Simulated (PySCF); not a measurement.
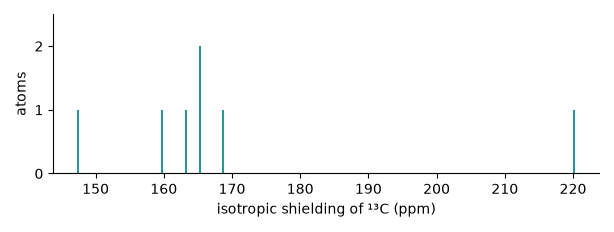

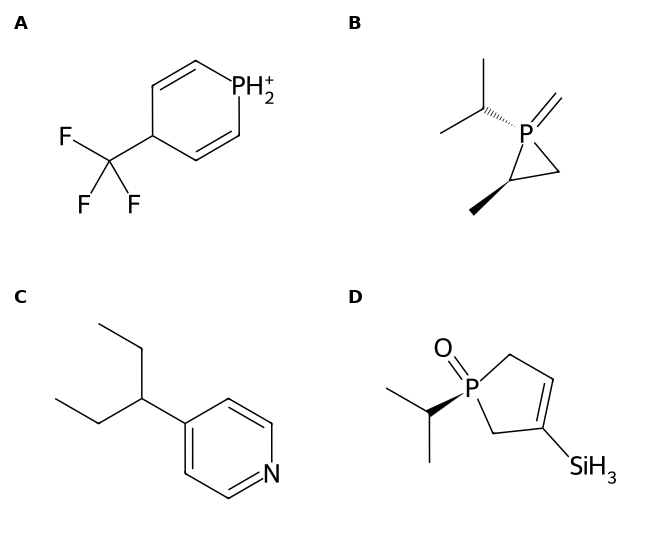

The sticks are computed shieldings of one of the molecules, for one fixed geometry (PBE0-D3(BJ)/def2-SVP) with near-equal lines merged to their mean. Low shielding means a high chemical shift. Method: GIAO mPW1PW91/pcSseg-1 NMR shielding, non-relativistic, gas phase (PySCF 2.14.0).

Match the spectrum to a structure.

B, `C=[P@@]1(C(C)C)C[C@H]1C`. Its 7 C atoms give lines at 147.4, 159.7, 163.2, 165.3 (2 atoms), 168.6, 220.2 ppm.

Run times: 4 timed runs behind this (mPW1PW91/pcSseg-1 NMR shielding) took 28 to 79 s of wall time each, on 1 to 2 threads of Intel Xeon 6975P-C or Intel Xeon Platinum 8488C. Shared hosts.
